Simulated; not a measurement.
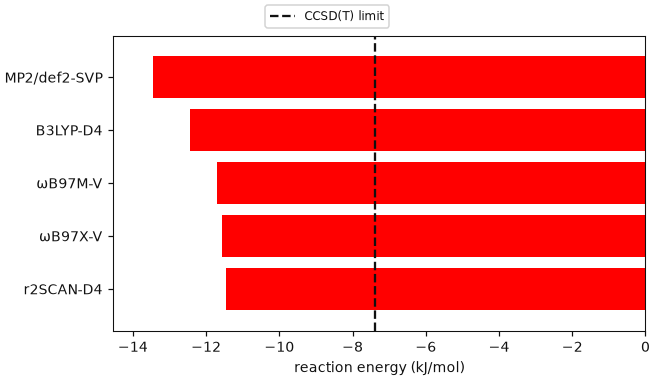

Electronic reaction energy of AlIF₂ ([F][Al]([F])[I]) + HCl (Cl) → AlClF₂ ([F][Al]([F])[Cl]) + HI (I) (SMILES in brackets) at several levels (functionals in def2-TZVPP unless a basis is named), isolated molecules at PBE0-D4 triple-zeta geometries, minima by their frequencies, no zero-point or thermal terms. The line is frozen-core CCSD(T) at the basis limit (MP2 extrapolated from triple and quadruple zeta, plus CCSD(T) less MP2 in a smaller set). The distance of MP2/def2-SVP to the limit includes basis error. Core potentials past Kr.

**Which level comes closest to the line (CCSD(T) limit), and which misses most?**

Closest r2SCAN-D4 (−11.5 kJ/mol), against −7.4 kJ/mol; farthest MP2/def2-SVP (−13.5 kJ/mol).

**Give the values.**

```csv
level,kJ/mol,less CCSD(T) limit
MP2/def2-SVP,−13.5,−6.1
B3LYP-D4,−12.4,−5.0
ωB97M-V,−11.7,−4.3
ωB97X-V,−11.6,−4.2
r2SCAN-D4,−11.5,−4.1
CCSD(T) limit,−7.4,0.0
```

Caveats: outer-core shells are correlated without core-valence functions, which makes the correlated values less sure; spin-orbit coupling is left out, and with I it can shift these values.
